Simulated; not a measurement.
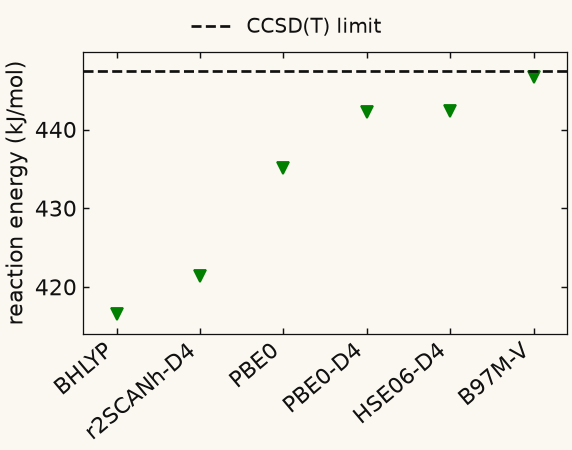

Electronic reaction energy of C₃H₁₀AlN (CC(C)[NH][AlH2]) → CH₂ ([CH2]) [triplet] + C₂H₈AlN (CC[NH][AlH2]) (SMILES in brackets) at several levels (functionals in def2-TZVPP unless a basis is named), isolated molecules at PBE0-D4 triple-zeta geometries, minima by their frequencies, no zero-point or thermal terms. The line is frozen-core CCSD(T) at the basis limit (MP2 extrapolated from triple and quadruple zeta, plus CCSD(T) less MP2 in a smaller set). No dispersion term is added to BHLYP and PBE0. The limit lies 11.0 kJ/mol from CCSD(T)/def2-TZVPP, so the line itself is uncertain by a part of that.

What range do the values span, the line included?

Answer. From 416.5 kJ/mol (BHLYP) to 447.4 kJ/mol (CCSD(T) limit).

Give the values.

Answer.
| level | kJ/mol | less CCSD(T) limit |
| --- | --- | --- |
| BHLYP | 416.5 | −30.9 |
| r2SCANh-D4 | 421.5 | −26.0 |
| PBE0 | 435.2 | −12.3 |
| PBE0-D4 | 442.2 | −5.2 |
| HSE06-D4 | 442.3 | −5.1 |
| B97M-V | 446.7 | −0.7 |
| CCSD(T) limit | 447.4 | 0.0 |

Known limits of this run: one conformer of each flexible molecule; other spin states of the triplet species weren't compared here.
